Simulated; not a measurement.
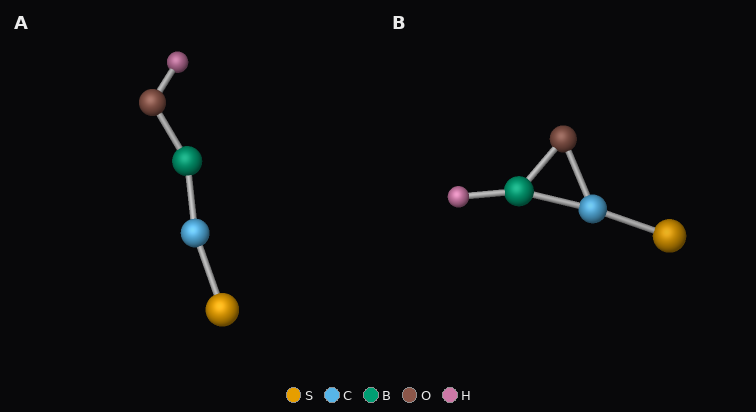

2 stationary structures of one formula. Geometries: PBE-D4/def2-SVP. Electronic energies: PBE-D4/def2-SVP, without zero-point energy. No frequency run is at hand to confirm each as a minimum.

Question: Which structure is the most stable?

Answer: B is lowest (Cs); A lies 63.5 kJ/mol above it.

Run times: of two timed runs behind this (inputs of 5 atoms), the shorter took 9.5 s of wall time and the longer 17 s, on 2 threads of Arm Neoverse V1. The hosts were shared, and the program was a development build.
